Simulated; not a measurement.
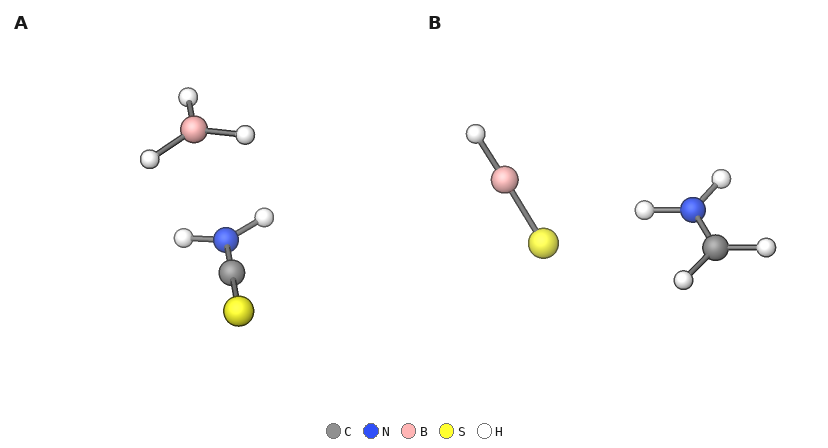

2 stationary structures of one formula. The species has charge +1 and is a spin singlet. Geometries: PBE0-D4/def2-TZVP. Electronic energies: r2SCAN-D4/def2-TZVPP, without zero-point energy. No frequency run is at hand to confirm each as a minimum. Each is one conformer, not always the lowest.

Question: Which is lowest in energy, and by how much?

Answer: B is lowest; A lies 229.2 kJ/mol above it.

Time and hardware: of two timed runs behind this (r2SCAN-D4/def2-TZVPP), the shorter needed 4 s of wall time and the longer 4.6 s, on 2 threads of Arm Neoverse V1. Shared hosts; development build.
